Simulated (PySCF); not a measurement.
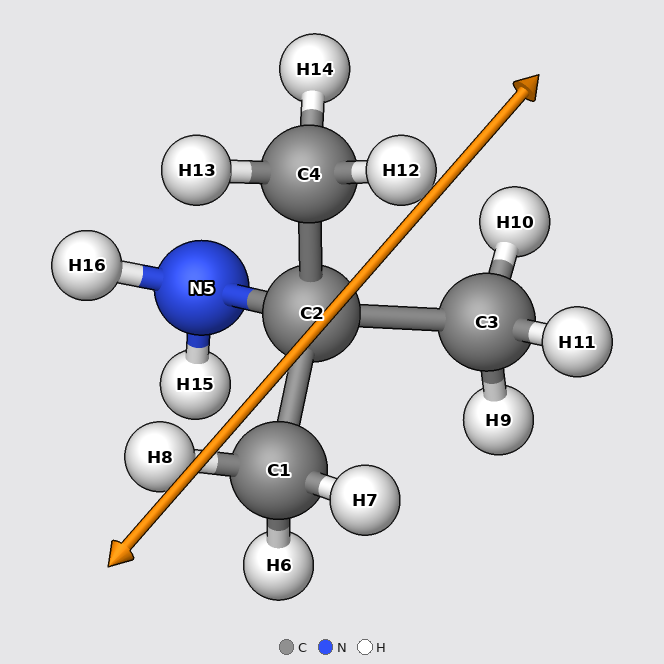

The double arrow shows the direction of the transition dipole to excited singlet state 1 (its length means nothing). Geometry: a frame of a GFN2-xTB molecular-dynamics simulation, not a minimum. Level of theory: TDDFT PBE0/def2-SVPD, vertical, gas phase, core orbitals frozen in the response (PySCF 2.14.0).

> How is the transition polarised?

Close to the long direction C1···C3.

> Where does the transition lie, and how strong is it?

6.24 eV (199 nm), oscillator strength 0.040, mainly HOMO → LUMO (weight 0.94); transition dipole 1.30 D.

Cost: the TDDFT PBE0/def2-SVPD run behind this (16 atoms in its input) needed 16 s (wall time) on one thread of Arm Neoverse V1, with a peak memory of 0.78 GiB. The host was shared with other jobs, which can slow a run.
